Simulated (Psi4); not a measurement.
## Excited-state calculation of C4H6F8O3Ru (part 1 of 2)

C4H6F8O3Ru, SMILES [OH2]->[Ru]12(<-[OH2])(<-[OH2])(<-[C](F)(F)=[C]->1(F)F)<-[C](F)(F)=[C]->2(F)F, computed with TDA (BHandH)/def2-SVP, RKS, core potentials def2 (Psi4 1.11).

The atoms were displaced at random from an optimised geometry.

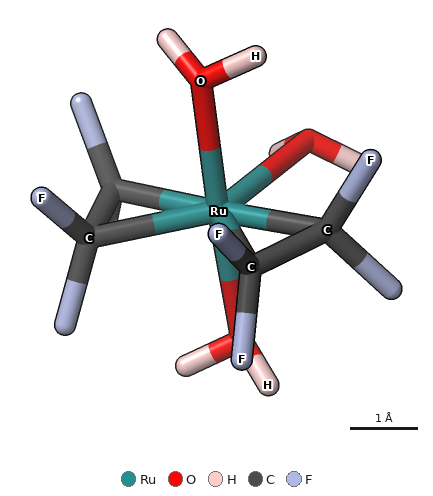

The structure (stick view, seen at a tilt). Sticks mark near contacts. Bond lengths as drawn: C–C 1.44 to 1.46 Å, C–F 1.33 to 1.39 Å, C–Ru 1.96 to 2.00 Å, H–O 0.93 to 1.02 Å and O–Ru 2.21 to 2.37 Å.

**The input (input.in)**
```
memory 3300 MB

molecule mol {
  0 1
  Ru    -0.04207853     0.14021012    -0.05300304
  O      0.33962158    -3.66863871    -1.93132089
  H     -1.00232207    -4.75908627    -1.41432205
  H      1.87745613    -4.55252031    -1.37158968
  O     -0.40988538     3.97925866     1.54501551
  H     -1.96668711     4.75518021     1.24003261
  H      1.00436109     5.05410465     1.16274848
  O     -0.13391733     1.97861128    -4.14574353
  H     -1.59092641     1.12780178    -5.07782449
  H      1.33543355     1.48653227    -5.09918028
  C      2.86558259    -0.60520747     2.22992407
  F      3.40344966    -3.15048903     2.62454802
  F      3.02069886     0.55544342     4.45237994
  C      3.67010136     0.57838281    -0.08593719
  F      5.14311642    -0.85385952    -1.69214581
  F      4.78747941     2.95023098     0.08947475
  C     -2.70959703    -1.23179152     2.21064886
  F     -3.11639837    -0.03142426     4.40855152
  F     -2.73750262    -3.78054829     2.53749589
  C     -3.72394343    -0.20258431    -0.13545557
  F     -5.21012799     1.92600320     0.03658510
  F     -4.81905673    -1.91837437    -1.80112820
  units au
  symmetry c1
}

set {
  basis          def2-SVP
  reference      rks
  tdscf_states   8
  tdscf_tda      true
  tdscf_triplets only
}

energy("td-bhandh")
```

Hardware: 1 thread of Intel Xeon (Sapphire Rapids), 64 GiB of memory available, shared host.

Launch command:
```bash
psi4 -i input.in -o input.out -n 1
```

**Log**
```
Psi4 1.11 release

   => Loading Basis Set <=

    Name: DEF2-SVP
    Role: ORBITAL
    Keyword: BASIS

    !!!  WARNING: ECP capability is in beta. Please check occupations closely.  !!!

         ---------------------------------------------------------
                                   SCF
                              RKS Reference
                        1 Threads,   3147 MiB Core
         ---------------------------------------------------------

  ==> Geometry <==

    Molecular point group: c1
    Full point group: C1

    Geometry (in Bohr), charge = 0, multiplicity = 1:

       Center              X                  Y                   Z               Mass
    ------------   -----------------  -----------------  -----------------  -----------------
         RU          -0.048504835980     0.267328621448    -0.515290510937   101.904344100000
         O            0.333195274020    -3.541520208552    -2.393608360937    15.994914619570
         H           -1.008748375980    -4.631967768552    -1.876609520937     1.007825032230
         H            1.871029824020    -4.425401808552    -1.833877150937     1.007825032230
         O           -0.416311685980     4.106377161448     1.082728039063    15.994914619570
         H           -1.973113415980     4.882298711448     0.777745139063     1.007825032230
         H            0.997934784020     5.181223151448     0.700461009063     1.007825032230
         O           -0.140343635980     2.105729781448    -4.608031000937    15.994914619570
         H           -1.597352715980     1.254920281448    -5.540111960937     1.007825032230
         H            1.329007244020     1.613650771448    -5.561467750937     1.007825032230
         C            2.859156284020    -0.478088968552     1.767636599063    12.000000000000
         F            3.397023354020    -3.023370528552     2.162260549063    18.998403162730
         F            3.014272554020     0.682561921448     3.990092469063    18.998403162730
         C            3.663675054020     0.705501311448    -0.548224660937    12.000000000000
         F            5.136690114020    -0.726741018552    -2.154433280937    18.998403162730
         F            4.781053104020     3.077349481448    -0.372812720937    18.998403162730
         C           -2.716023335980    -1.104673018552     1.748361389063    12.000000000000
         F           -3.122824675980     0.095694241448     3.946264049063    18.998403162730
         F           -2.743928925980    -3.653429788552     2.075208419063    18.998403162730
         C           -3.730369735980    -0.075465808552    -0.597743040937    12.000000000000
         F           -5.216554295980     2.053121701448    -0.425702370937    18.998403162730
         F           -4.825483035980    -1.791255868552    -2.263415670937    18.998403162730

  Running in c1 symmetry.

  Rotational constants: A =      0.02004  B =      0.01334  C =      0.01246 [cm^-1]
  Rotational constants: A =    600.70312  B =    400.04166  C =    373.40905 [MHz]
  Nuclear repulsion = 1669.713629462250310

  Charge       = 0
  Multiplicity = 1
  Electrons    = 142
  Nalpha       = 71
  Nbeta        = 71

  ==> Algorithm <==

  SCF Algorithm Type is DF.
  DIIS enabled.
  MOM disabled.
  Fractional occupation disabled.
  Guess Type is SAD.
  Energy threshold   = 1.00e-06
  Density threshold  = 1.00e-06
  Integral threshold = 1.00e-12

  ==> Primary Basis <==

  Basis Set: DEF2-SVP
    Blend: DEF2-SVP
    Number of shells: 119
    Number of basis functions: 271
    Number of Cartesian functions: 291
    Spherical Harmonics?: true
    Max angular momentum: 3

  Core potential: DEF2-SVP
    Number of shells: 4
    Number of ECP primitives: 14
    Number of ECP core electrons: 28
    Max angular momentum: 3

  ==> DFT Potential <==

   => LibXC <=

    Version 7.1.2

   => Composite Functional: BHANDH <=

    BHandH Hyb-GGA Exchange-Correlation Functional

    Defined through Gaussian implementation.

    Deriv               =              1
    GGA                 =           TRUE
    Meta                =          FALSE

    Exchange Hybrid     =           TRUE
    MP2 Hybrid          =          FALSE

   => Exchange Functionals <=

    0.5000   Slater exchange

   => Exact (HF) Exchange <=

    0.5000               HF

   => Correlation Functionals <=

    1.0000   Lee, Yang & Parr

   => LibXC Density Thresholds  <==

    XC_HYB_GGA_XC_BHANDH:  1.00E-15

   => Molecular Quadrature <=

    Radial Scheme          =       TREUTLER
    Pruning Scheme         =           NONE
    Nuclear Scheme         =       TREUTLER

    Blocking Scheme        =         OCTREE
    BS radius alpha        =              1
    Pruning alpha          =              1
    Radial Points          =             75
    Spherical Points       =            302
    Total Points           =         460037
    Total Blocks           =           3393
    Max Points             =            256
    Max Functions          =            240
    Weights Tolerance      =       1.00E-15

   => Loading Basis Set <=

    Name: (DEF2-SVP AUX)
    Role: JKFIT
    Keyword: DF_BASIS_SCF

  ==> Integral Setup <==

  DFHelper Memory: AOs need 0.739 GiB; user supplied 0.739 GiB.
  SCF_SUBTYPE=INCORE selected. In-core MEM_DF algorithm will be used.
  Using in-core AOs.

  ==> MemDFJK: Density-Fitted J/K Matrices <==

    J tasked:                   Yes
    K tasked:                   Yes
    wK tasked:                   No
    Memory [MiB]:               756
    Algorithm:                 Core
    Schwarz Cutoff:           1E-12
    Mask sparsity (%):      15.3130
    Fitting Condition:        1E-10

   => Auxiliary Basis Set <=

  Basis Set: (DEF2-SVP AUX)
    Blend: DEF2-UNIVERSAL-JKFIT
    Number of shells: 460
    Number of basis functions: 1510
    Number of Cartesian functions: 1883
    Spherical Harmonics?: true
    Max angular momentum: 6

  Cached 50.0% of DFT collocation blocks in 0.970 [GiB].

  Minimum eigenvalue in the overlap matrix is 6.3437447695E-04.
  Reciprocal condition number of the overlap matrix is 1.0593987428E-04.
    Using symmetric orthogonalization.

  ==> Pre-Iterations <==

  SCF Guess: Superposition of Atomic Densities via on-the-fly atomic UHF (no occupation information).

   -------------------------
    Irrep   Nso     Nmo
   -------------------------
     A        271     271
   -------------------------
    Total     271     271
   -------------------------

  ==> Iterations <==

                           Total Energy        Delta E     RMS |[F,P]|

   @DF-RKS iter SAD: -1266.18483463384223   -1.26618e+03   0.00000e+00
   @DF-RKS iter   1: -1266.83600951268636   -6.51175e-01   4.65870e-03 DIIS/ADIIS
   @DF-RKS iter   2: -1265.38555863179613    1.45045e+00   8.18773e-03 DIIS/ADIIS
   @DF-RKS iter   3: -1267.40020312544289   -2.01464e+00   1.50445e-03 DIIS/ADIIS
   @DF-RKS iter   4: -1267.46082178314737   -6.06187e-02   5.06161e-04 DIIS/ADIIS
   @DF-RKS iter   5: -1267.46948381316588   -8.66203e-03   1.30642e-04 DIIS/ADIIS
   @DF-RKS iter   6: -1267.47023657231898   -7.52759e-04   4.12657e-05 DIIS
   @DF-RKS iter   7: -1267.47039633474242   -1.59762e-04   2.18255e-05 DIIS
   @DF-RKS iter   8: -1267.47046103393836   -6.46992e-05   8.73102e-06 DIIS
   @DF-RKS iter   9: -1267.47048250005514   -2.14661e-05   4.81497e-06 DIIS
   @DF-RKS iter  10: -1267.47048932792495   -6.82787e-06   3.33268e-06 DIIS
   @DF-RKS iter  11: -1267.47049124624232   -1.91832e-06   1.24454e-06 DIIS
   @DF-RKS iter  12: -1267.47049145664232   -2.10400e-07   5.51294e-07 DIIS
  Energy and wave function converged.

  ==> Post-Iterations <==

   Electrons on quadrature grid:
      Ntotal   =  141.9998310339 ; deviation = -1.690e-04

    Orbital Energies [Eh]
    ---------------------

    Doubly Occupied:

       1A    -25.206829     2A    -25.206552     3A    -25.202802
       4A    -25.201597     5A    -25.200855     6A    -25.200700
       7A    -25.199341     8A    -25.195925     9A    -19.660663
      10A    -19.654582    11A    -19.653844    12A    -10.658251
      13A    -10.657121    14A    -10.640841    15A    -10.640400
      16A     -3.235489    17A     -2.037416    18A     -2.015555
      19A     -2.013919    20A     -1.388356    21A     -1.384905
      22A     -1.368737    23A     -1.366932    24A     -1.330082
      25A     -1.320521    26A     -1.317471    27A     -1.310540
      28A     -1.194556    29A     -1.190678    30A     -1.175944
      31A     -0.878513    32A     -0.855597    33A     -0.718843
      34A     -0.714662    35A     -0.696865    36A     -0.678414
      37A     -0.667336    38A     -0.658881    39A     -0.652479
      40A     -0.649039    41A     -0.646496    42A     -0.625447
      43A     -0.611580    44A     -0.604463    45A     -0.595519
      46A     -0.583619    47A     -0.571606    48A     -0.567325
      49A     -0.546246    50A     -0.540858    51A     -0.539699
      52A     -0.536828    53A     -0.526564    54A     -0.522035
      55A     -0.519484    56A     -0.513632    57A     -0.507173
      58A     -0.505192    59A     -0.503594    60A     -0.497718
      61A     -0.491316    62A     -0.484792    63A     -0.472567
      64A     -0.464539    65A     -0.463526    66A     -0.361116
      67A     -0.355104    68A     -0.334278    69A     -0.314276
      70A     -0.303318    71A     -0.277316

    Virtual:
```

Run time: the Psi4 run behind this (22 atoms in its input) needed 4.9 min (wall time) on one thread of Intel Xeon Platinum 8488C (Sapphire Rapids). The machine was shared, so the time is rough.
